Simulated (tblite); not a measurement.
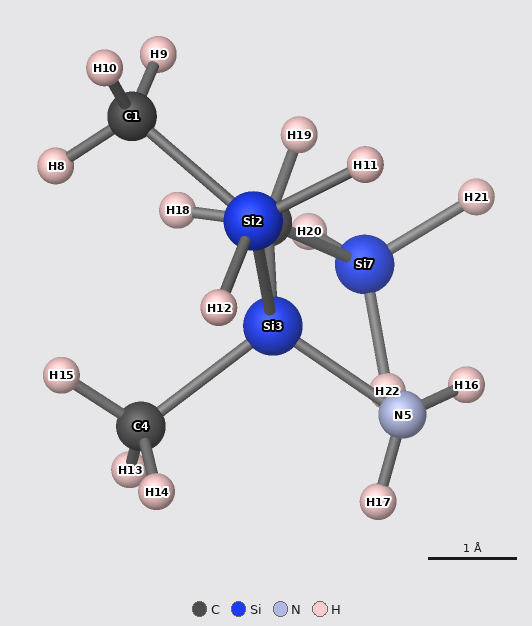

**Figure 1.** The starting structure (ball-and-stick view, seen at a tilt; atoms are numbered from 1 in the order of the input). Bond lengths as drawn: C–H 1.08 to 1.13 Å, C–Si 1.84 to 1.88 Å, H–N 1.04 Å, H–Si 1.46 to 1.49 Å, N–Si 1.78 Å and Si–Si 2.26 Å.

## C3H15NSi3: geometry relaxation (part 1 of 3)

- system: C3H15NSi3
- method: GFN2-xTB geometry optimisation, gas phase (tblite 0.8.0)

It belongs to a series of runs on one base structure; here: constitutional isomer.

## Input file
```
{"job": {"kind": "relax", "xc": "GFN2-xTB", "basis": "xTB"}, "charge": 0, "multiplicity": 1}
C     -2.434800     1.611900    -0.013600
Si    -1.817700     0.328800     1.157700
Si     0.019500    -0.564600     0.199000
C     -0.687100    -1.624700    -1.189800
N      0.907800    -1.627600     1.322100
C      1.052400     0.824100    -0.458800
Si     2.879600     0.517700    -0.330900
H     -2.509900     1.157500    -1.021800
H     -1.689400     2.415500    -0.091600
H     -3.428200     2.028000     0.274000
H     -1.472300     0.851400     2.479500
H     -2.795900    -0.786500     1.257400
H      0.097200    -1.956400    -1.861400
H     -1.198400    -2.492000    -0.699300
H     -1.489800    -1.057400    -1.718300
H      1.815700    -1.225600     1.628700
H      0.989300    -2.568200     0.890700
H      0.802000     1.062700    -1.498700
H      0.818900     1.728000     0.169000
H      3.564900     1.113700    -1.491100
H      3.442700     1.208500     0.854800
H      3.123000    -0.925500    -0.259200
```

The first line tells a small driver script what to run in tblite; the rest is the geometry in Å.

Run on 1 CPU thread, shared host.

Command:
```bash
OMP_NUM_THREADS=1 python <driver script> task.json out
```

## Log
```
step      E/eV     max force
  0    -602.35156    1.693
  1    -602.57067    0.765
  2    -602.63954    0.449
  3    -602.68397    0.597
  4    -602.73999    0.510
  5    -602.77160    0.352
  6    -602.79810    0.339
  7    -602.82554    0.582
  8    -602.85062    0.569
  9    -602.86904    0.310
 10    -602.88141    0.202
 11    -602.89005    0.278
 12    -602.89800    0.356
 13    -602.90539    0.271
 14    -602.91060    0.137
 15    -602.91459    0.138
 16    -602.91925    0.253
 17    -602.92503    0.314
 18    -602.93033    0.241
 19    -602.93377    0.113
 20    -602.93612    0.103
 21    -602.93878    0.165
 22    -602.94236    0.212
 23    -602.94614    0.185
 24    -602.94933    0.120
 25    -602.95222    0.126
 26    -602.95563    0.187
 27    -602.95974    0.207
 28    -602.96366    0.140
 29    -602.96649    0.123
 30    -602.96852    0.119
 31    -602.97066    0.155
 32    -602.97336    0.167
 33    -602.97626    0.110
 34    -602.97895    0.139
 35    -602.98163    0.126
 36    -602.98484    0.185
 37    -602.98844    0.177
 38    -602.99176    0.121
 39    -602.99437    0.111
 40    -602.99653    0.112
 41    -602.99816    0.204
 42    -603.00063    0.113
 43    -603.00324    0.145
 44    -603.00641    0.127
 45    -603.00885    0.125
 46    -603.01212    0.143
 47    -603.01434    0.161
 48    -603.01592    0.113
 49    -603.01727    0.116
 50    -603.01887    0.097
 51    -603.02059    0.096
 52    -603.02268    0.123
 53    -603.02455    0.107
 54    -603.02662    0.095
 55    -603.02834    0.085
 56    -603.02988    0.109
 57    -603.03118    0.129
 58    -603.03263    0.126
 59    -603.03400    0.097
 60    -603.03503    0.104
 61    -603.03722    0.138
 62    -603.03932    0.132
 63    -603.04110    0.104
 64    -603.04196    0.099
 65    -603.04258    0.085
 66    -603.04334    0.084
 67    -603.04427    0.089
 68    -603.04531    0.095
 69    -603.04624    0.061
 70    -603.04671    0.053
 71    -603.04704    0.040
 72    -603.04737    0.046
 73    -603.04777    0.046
 74    -603.04820    0.051
 75    -603.04862    0.058
 76    -603.04910    0.050
 77    -603.04968    0.060
 78    -603.05022    0.055
 79    -603.05058    0.046
 80    -603.05077    0.032
 81    -603.05093    0.036
 82    -603.05122    0.059
 83    -603.05166    0.069
 84    -603.05213    0.060
 85    -603.05243    0.040
 86    -603.05256    0.020
 87    -603.05265    0.023
 88    -603.05277    0.026
 89    -603.05294    0.034
 90    -603.05316    0.040
 91    -603.05341    0.038
 92    -603.05366    0.030
 93    -603.05391    0.030
 94    -603.05417    0.032
 95    -603.05443    0.032
 96    -603.05466    0.035
 97    -603.05488    0.032
 98    -603.05515    0.042
 99    -603.05555    0.051
100    -603.05610    0.052
101    -603.05662    0.044
102    -603.05693    0.038
103    -603.05709    0.038
104    -603.05725    0.036
105    -603.05750    0.036
106    -603.05792    0.040
107    -603.05812    0.030
108    -603.05824    0.024
109    -603.05834    0.023
110    -603.05851    0.034
111    -603.05873    0.036
112    -603.05895    0.031
113    -603.05915    0.034
114    -603.05937    0.035
115    -603.05962    0.037
116    -603.05985    0.033
117    -603.05999    0.024
118    -603.06008    0.023
119    -603.06016    0.023
120    -603.06032    0.027
121    -603.06058    0.035
122    -603.06103    0.050
123    -603.06154    0.051
124    -603.06198    0.044
125    -603.06230    0.041
126    -603.06261    0.036
127    -603.06296    0.048
128    -603.06341    0.047
129    -603.06404    0.035
130    -603.06443    0.042
131    -603.06492    0.039
132    -603.06532    0.032
133    -603.06558    0.029
134    -603.06570    0.034
135    -603.06584    0.032
136    -603.06602    0.032
137    -603.06639    0.036
138    -603.06661    0.035
139    -603.06692    0.042
140    -603.06721    0.050
141    -603.06757    0.057
142    -603.06791    0.047
143    -603.06728    0.095
144    -603.06844    0.041
145    -603.06870    0.032
146    -603.06943    0.066
147    -603.06975    0.040
148    -603.07011    0.039
149    -603.07060    0.038
150    -603.07078    0.033
151    -603.07095    0.032
152    -603.07123    0.032
153    -603.07144    0.030
154    -603.07167    0.043
155    -603.07187    0.044
156    -603.07207    0.028
157    -603.07223    0.025
158    -603.07235    0.025
159    -603.07246    0.027
160    -603.07258    0.022
161    -603.07267    0.025
162    -603.07275    0.023
163    -603.07283    0.020
164    -603.07290    0.018
165    -603.07297    0.017
166    -603.07305    0.019
167    -603.07314    0.023
168    -603.07326    0.027
169    -603.07340    0.028
170    -603.07355    0.026
171    -603.07370    0.029
172    -603.07384    0.030
173    -603.07399    0.034
174    -603.07416    0.033
175    -603.07431    0.022
176    -603.07442    0.021
177    -603.07446    0.021
178    -603.07450    0.020
179    -603.07452    0.012
180    -603.07454    0.007
```

## Trajectory as extended XYZ (Å, eV, eV/Å), 22 of the 181 frames kept, from step=0 to step=180
```
22
Properties=species:S:1:pos:R:3:forces:R:3 step=0 energy=-602.35156
C    -2.4348    1.6119   -0.0136   -0.7680   0.9040  -0.9130
Si   -1.8177    0.3288    1.1577    0.0070  -1.2050   1.1890
Si    0.0195   -0.5646    0.1990   -0.0760  -1.2400   1.0950
C    -0.6871   -1.6247   -1.1898   -0.9310  -0.3580   0.1730
N     0.9078   -1.6276    1.3221    0.1410   0.2450  -0.9860
C     1.0524    0.8241   -0.4588    0.0340   1.6460  -0.0770
Si    2.8796    0.5177   -0.3309    1.1420   0.3680  -0.0180
H    -2.5099    1.1575   -1.0218   -0.1800   0.4140   0.5270
H    -1.6894    2.4155   -0.0916   -0.5140  -0.0660   0.0090
H    -3.4282    2.0280    0.2740    0.8470  -0.1600  -0.3830
H    -1.4723    0.8514    2.4795   -0.3160   0.1700   0.1420
H    -2.7959   -0.7865    1.2574   -0.0530   0.3900   0.1570
H     0.0972   -1.9564   -1.8614   -0.3750  -0.1740  -0.2270
H    -1.1984   -2.4920   -0.6993    0.5540   0.5690  -0.7020
H    -1.4898   -1.0574   -1.7183    0.8410  -0.5940   0.1420
H     1.8157   -1.2256    1.6287   -0.9500  -0.8960  -0.2970
H     0.9893   -2.5682    0.8907    0.4080   0.9200   0.7900
H     0.8020    1.0627   -1.4987   -0.0670   0.0640   0.3140
H     0.8189    1.7280    0.1690    0.1700  -0.6180  -0.7620
H     3.5649    1.1137   -1.4911   -0.0130  -0.1670   0.0490
H     3.4427    1.2085    0.8548   -0.1260  -0.2640  -0.1280
H     3.1230   -0.9255   -0.2592    0.2270   0.0520  -0.0940
22
Properties=species:S:1:pos:R:3:forces:R:3 step=9 energy=-602.86904
C    -2.4568    1.6239   -0.0003   -0.0430   0.0170   0.0530
Si   -1.8576    0.3022    1.2478    0.0220  -0.0760  -0.0700
Si    0.0180   -0.5865    0.2063   -0.0550  -0.2880   0.1010
C    -0.6807   -1.6727   -1.2171    0.0760   0.0570   0.0440
N     0.9216   -1.6530    1.2545   -0.0040   0.1050  -0.1410
C     1.0917    0.8682   -0.4651    0.0060  -0.1180   0.0050
Si    2.9623    0.5698   -0.3660    0.0850   0.0480  -0.0110
H    -2.5596    1.1948   -0.9960    0.0080  -0.0060   0.0830
H    -1.7493    2.4463   -0.0806    0.0020  -0.0450   0.0370
H    -3.4166    2.0575    0.2580   -0.0610  -0.0070   0.0790
H    -1.6323    0.9223    2.5729   -0.1580  -0.0350  -0.1570
H    -2.9320   -0.7161    1.3732    0.0920   0.2550   0.0820
H     0.0606   -2.0238   -1.9343   -0.0310   0.0640   0.1150
H    -1.1737   -2.5480   -0.7910    0.0600   0.1510  -0.1180
H    -1.4292   -1.1021   -1.7671    0.0830  -0.1610   0.0280
H     1.7626   -1.2973    1.6870   -0.1780  -0.0740  -0.0130
H     1.0640   -2.6161    0.9824   -0.0350   0.1950   0.0180
H     0.7913    1.0841   -1.4885    0.0600  -0.0570  -0.0750
H     0.8433    1.7707    0.0947    0.0360  -0.0510   0.0480
H     3.6491    1.1042   -1.5538   -0.0290   0.0210   0.1600
H     3.4707    1.1629    0.8881   -0.0120  -0.0300  -0.1970
H     3.2423   -0.8717   -0.3069    0.0770   0.0380  -0.0720
22
Properties=species:S:1:pos:R:3:forces:R:3 step=17 energy=-602.92503
C    -2.4785    1.6323    0.0235   -0.0220   0.0270  -0.0150
Si   -1.8634    0.3073    1.2417   -0.0780  -0.0480   0.0630
Si    0.0056   -0.5937    0.1988   -0.0950  -0.2900   0.0760
C    -0.6622   -1.6817   -1.2297    0.0340   0.0160  -0.0080
N     0.9139   -1.6509    1.2322   -0.0130  -0.0110   0.0300
C     1.1059    0.8264   -0.4749    0.0500  -0.0140  -0.0180
Si    2.9795    0.5589   -0.3867    0.1750   0.0500   0.0040
H    -2.5887    1.2032   -0.9682   -0.0320   0.0440  -0.0410
H    -1.7681    2.4499   -0.0515   -0.0050   0.0360  -0.0230
H    -3.4355    2.0564    0.3042   -0.0450   0.0130   0.0410
H    -1.7292    0.9491    2.5556    0.0930   0.0630   0.0570
H    -2.9815   -0.6307    1.4442    0.0060  -0.0420  -0.0400
H     0.1078   -2.0159   -1.9226   -0.0280   0.0220   0.0730
H    -1.1581   -2.5632   -0.8269    0.0730   0.0660  -0.0440
H    -1.4052   -1.1320   -1.8037    0.0590  -0.0510  -0.0020
H     1.7109   -1.3017    1.7390   -0.0870  -0.0030  -0.0050
H     1.0591   -2.6161    0.9845   -0.0310   0.0820  -0.0170
H     0.8184    1.0418   -1.5007   -0.0110   0.0000  -0.0960
H     0.8645    1.7250    0.0901    0.0150   0.0780   0.0120
H     3.6765    1.1515   -1.5348   -0.0570   0.0320   0.0180
H     3.4954    1.1683    0.8483   -0.0200  -0.0290  -0.0300
H     3.3225   -0.8650   -0.3641    0.0170  -0.0410  -0.0350
22
Properties=species:S:1:pos:R:3:forces:R:3 step=26 energy=-602.95563
C    -2.5212    1.6544    0.0462    0.0020   0.0130  -0.0020
Si   -1.8983    0.3224    1.2570    0.0570  -0.0360  -0.0500
Si   -0.0270   -0.6038    0.2230   -0.0250  -0.1560  -0.1000
C    -0.6269   -1.6889   -1.2394    0.0210  -0.0160   0.0020
N     0.8440   -1.6724    1.2800   -0.0190   0.0220  -0.0050
C     1.1252    0.7705   -0.4830    0.0330   0.0500  -0.0090
Si    3.0071    0.5460   -0.4104    0.1270   0.0150   0.0170
H    -2.6508    1.2550   -0.9552   -0.0640  -0.0560  -0.0020
H    -1.8086    2.4692   -0.0374   -0.0110   0.0640   0.0520
H    -3.4711    2.0717    0.3614   -0.0200   0.0540  -0.0120
H    -1.6963    0.9968    2.5526    0.0070  -0.0400  -0.0170
H    -3.0168   -0.6200    1.4616    0.0630   0.0440   0.0160
H     0.1886   -2.0021   -1.8892   -0.0420   0.0270   0.0460
H    -1.1184   -2.5861   -0.8710    0.0460   0.0270   0.0070
H    -1.3542   -1.1628   -1.8540    0.0820   0.0060   0.0330
H     1.6224   -1.3006    1.7997   -0.0450  -0.0430   0.0340
H     1.0572   -2.6061    0.9669    0.0010   0.0630   0.0200
H     0.8498    0.9728   -1.5160   -0.0720  -0.0390  -0.0680
H     0.9080    1.6914    0.0542   -0.0710   0.1090   0.0450
H     3.6598    1.2318   -1.5342   -0.0440  -0.0280   0.0140
H     3.5181    1.1462    0.8308   -0.0210  -0.0650   0.0030
H     3.3990   -0.8660   -0.4452   -0.0040  -0.0140  -0.0240
22
Properties=species:S:1:pos:R:3:forces:R:3 step=34 energy=-602.97895
C    -2.5704    1.6901    0.0706    0.0030   0.0170  -0.0150
Si   -1.8874    0.3409    1.2304   -0.0540   0.0180   0.0310
Si   -0.0273   -0.6108    0.2205    0.0230  -0.0140  -0.0390
C    -0.5696   -1.7041   -1.2474    0.0060  -0.0320  -0.0380
N     0.7755   -1.6883    1.3192    0.0220   0.0360  -0.0380
C     1.1346    0.7524   -0.4938    0.0480   0.0250  -0.0350
Si    3.0258    0.5368   -0.4269   -0.0180   0.0140   0.0050
H    -2.7395    1.2918   -0.9259    0.0080   0.0240  -0.0230
H    -1.8668    2.5128   -0.0175    0.0140   0.0080  -0.0470
H    -3.5109    2.1119    0.4111   -0.0020  -0.0490   0.0700
H    -1.6351    0.9908    2.5251    0.0230   0.0240   0.0470
H    -2.9944   -0.5955    1.4837   -0.0080  -0.0190  -0.0050
H     0.2695   -2.0069   -1.8667    0.0440   0.0040  -0.0110
H    -1.0627   -2.6079   -0.9046   -0.0160  -0.0030   0.0410
H    -1.2713   -1.1777   -1.8869   -0.0010   0.0080  -0.0130
H     1.4993   -1.3105    1.9095   -0.0440  -0.0700   0.0310
H     1.0582   -2.5876    0.9626    0.0500   0.0260   0.0710
H     0.8470    0.9010   -1.5351    0.0310   0.0200  -0.0370
H     0.9002    1.6959    0.0026    0.0100  -0.0060   0.0150
H     3.6278    1.2860   -1.5437   -0.0080  -0.0460   0.1120
H     3.5344    1.0655    0.8530   -0.0520  -0.0620  -0.1130
H     3.4526   -0.8673   -0.5414   -0.0780   0.0750  -0.0090
```

Time and hardware: the GFN2-xTB geometry optimisation behind this (22 atoms in its input) took 2.9 s of wall time on one thread of Arm Neoverse N1, with a peak memory of 0.18 GiB. The machine was shared with other jobs, which can slow a run.
